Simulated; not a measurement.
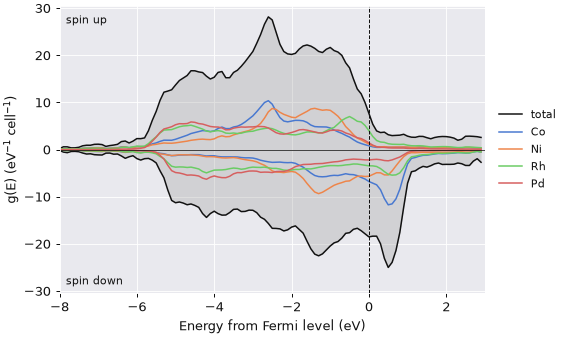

What does this figure show?

Density of states of CoNiPdRh, space group P1 (No. 1), 20 atoms in the cell. Computed with an electronic-structure code: DFT PBE, scalar-relativistic, plane waves, PAW, spin-polarised, 4×4×5 k mesh, 420 eV cutoff, Gaussian smearing of 0.1 eV. Energies are counted from the Fermi level. The partial curves are projected on Löwdin-orthogonalised atomic shells. Spin-down states are drawn negative.

It is a metal. The density of states at the Fermi level is about 26 per eV and cell (mean within 0.25 eV), or 1.3 per atom. By projected weight, the states within 0.3 eV of the Fermi level are Rh (30 %), Co (30 %), Ni (25 %) and Pd (15 %). At the Fermi level spin up gives about 7.8 and spin down about 18 states per eV, a polarisation (up − down)/(up + down) of about −0.4. The two spin channels differ: the cell has a net moment of 18.1 μB, with spin up in the majority.

The structure was built from a prototype or by substitution, so it need not be a known phase. The k mesh is coarse for this system.

The PBE single point behind this (20 atoms in its input) needed 11 min (wall time) on 4 threads of Arm Neoverse V1, with a peak memory of 3.6 GiB. The command was `dft run input.yaml --threads 4 --pin off --max-ram 9216MiB --backend cpu --events-out ev --progress --plain --runs-dir out`. The host was shared, and the program was a development build.
